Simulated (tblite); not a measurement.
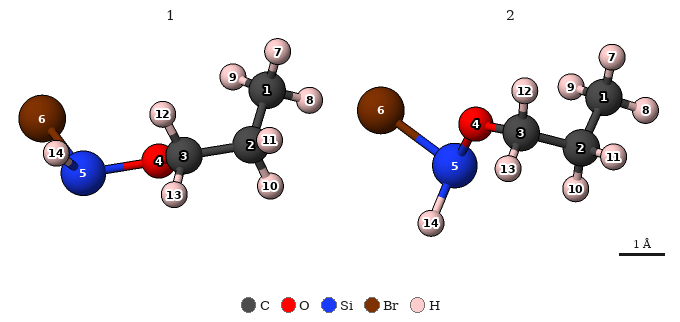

Two geometries of C$_{3}$H$_{8}$BrOSi (multiplicity 2), drawn at one scale. One is the start of a relaxation, the other its converged end. The picture is a ball-and-stick view, seen from a free direction.

These are results of tblite, GFN2-xTB geometry optimisation, gas phase, not measurements. 

Question: Which geometry has the lower energy?

Answer: Structure 2 is the relaxed one. Over 156 geometry steps the energy falls by 56.2 kJ/mol. The largest move after the best rigid fit is that of H14, 2.20 Å. By element the largest moves are H 2.20 Å, O 1.27 Å, Si 0.87 Å, C 0.71 Å, Br 0.41 Å. Some distances before and after: O4–Si5 1.708 → 1.616 Å, Si5–Br6 2.261 → 2.215 Å, C2–H10 1.139 → 1.094 Å, C3–H12 1.128 → 1.095 Å. Bond angles that change, for instance: C3–O4–Si5 112.1° → 130.5°, O4–Si5–Br6 106.7° → 100.5°, C2–C3–O4 109.2° → 112.8°. Among other motions, groups turn about C3–O4 by about 125°, O4–Si5 by about 40°, C1–C2 by about 35°.

The GFN2-xTB geometry optimisation behind this (14 atoms in its input) took 3.3 s on one thread of AMD EPYC, with a peak memory of 0.18 GiB. The host was shared, so the time is rough.
